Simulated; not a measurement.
# Arsenene monolayer: how its atoms lie

Arsenene monolayer; a = 3.571 Å in the plane. This is the relaxed structure, by PBE with D3(BJ) dispersion.

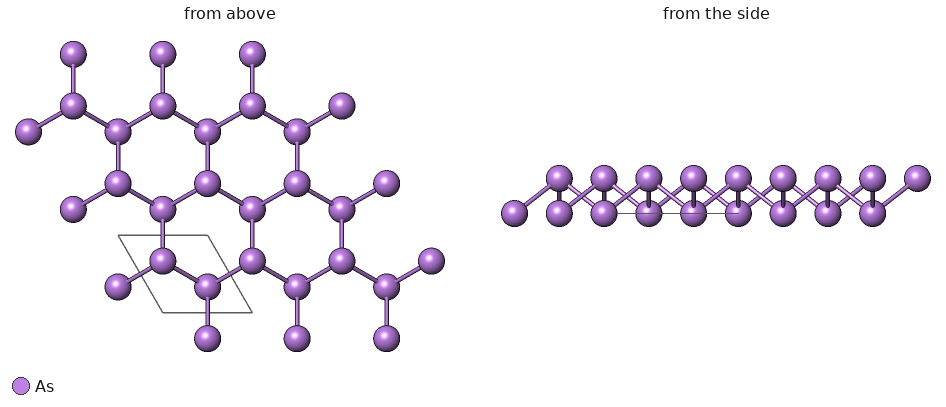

The atoms lie in two planes 1.40 Å apart, so the sheet is buckled. Each As has three As neighbours, 2.49 Å away.

Cost of the run (cell relaxation, PBE-D3(BJ), As, 2 atoms, k-mesh 12×12×1, cutoff 420 eV): 10 s of wall time on 4 threads of Arm Neoverse V1, shared host.
